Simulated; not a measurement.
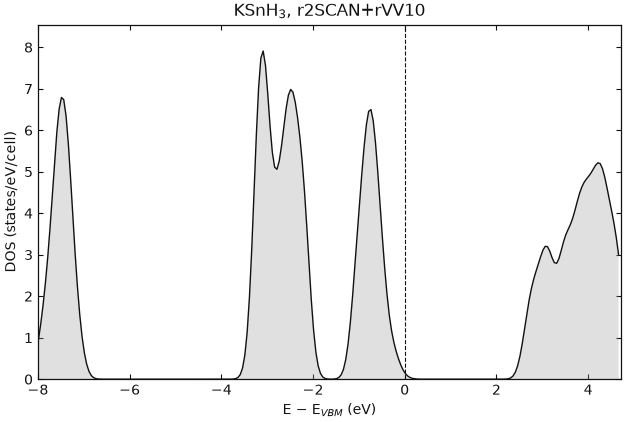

Density of states. Energies are counted from the top of the valence band. The curve is built from the levels of the k mesh with Gaussians 0.3 eV wide, which also blur the band edges.

Structure: KSnH₃, space group R3c, 10 atoms in the cell, NaNbO3-161 type type.

DFT, r2SCAN+rVV10, plane waves, PAW, no spin polarisation, 6×6×6 k mesh, 500 eV cutoff, Fermi-Dirac smearing of 0.03 eV.

Question: Metal or insulator, going by the density of states?

Answer: There is a gap; over the k points computed it is 2.58 eV (direct among those points).

Question: How wide is the upper valence band?

Answer: The upper group of valence states starts about 3.4 eV under the valence-band top, with a gap beneath it; it holds about 12 electrons a cell.

The r2SCAN+rVV10 single point behind this (10 atoms in its input) took 40 s on 4 threads of Arm Neoverse N1, with a peak memory of 1.2 GiB. The host was shared, so the time is rough. The program was a development build.
